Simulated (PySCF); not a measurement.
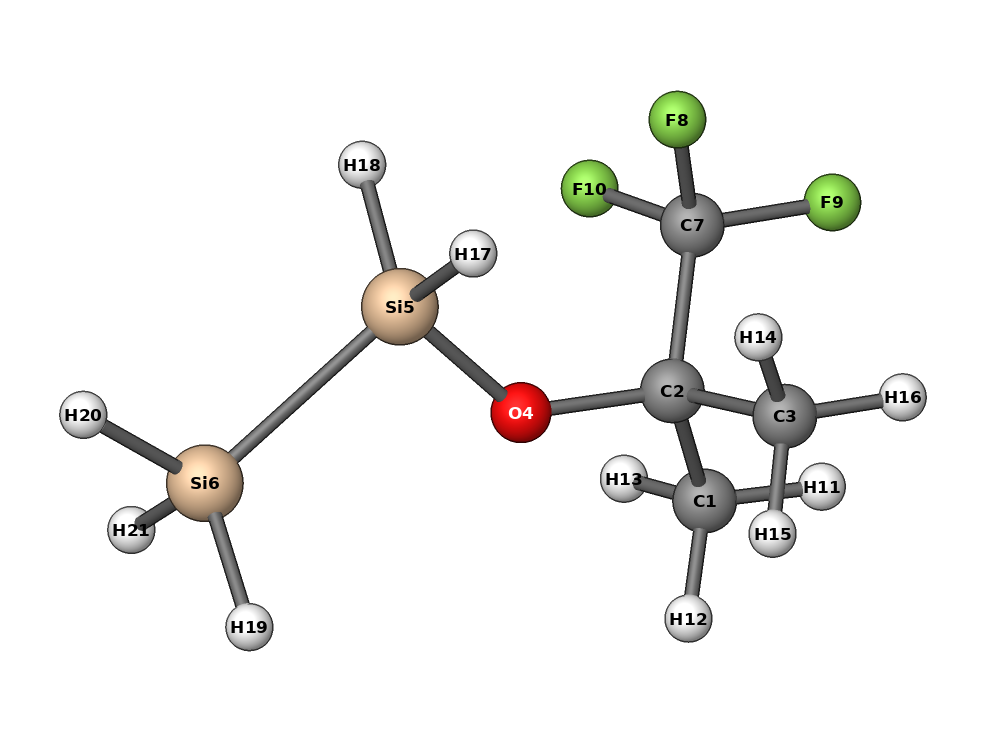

The questions are on isotropic NMR shieldings of the C atoms. Computed geometry: GFN2-xTB optimisation. No frequency run is at hand to confirm it as a minimum. Level of theory: GIAO PBE0/pcSseg-1 NMR shielding, non-relativistic, gas phase (PySCF 2.14.0).

Give the isotropic NMR shieldings of the C atoms atom by atom.

| atom | σ (ppm) |
| --- | --- |
| C1 | 160.0 |
| C2 | 110.6 |
| C3 | 164.2 |
| C7 | 51.6 |

The geometry is semi-empirical. Around Si such bond lengths and angles can be off by a tenth of an ångström or more and by several degrees, and values that hang on the shape move with them.

Timing: the PBE0/pcSseg-1 NMR shielding run behind this (21 atoms in its input) needed 75 s on one thread of Arm Neoverse V2, with a peak memory of 1.1 GiB. The host was shared, so the time is rough.
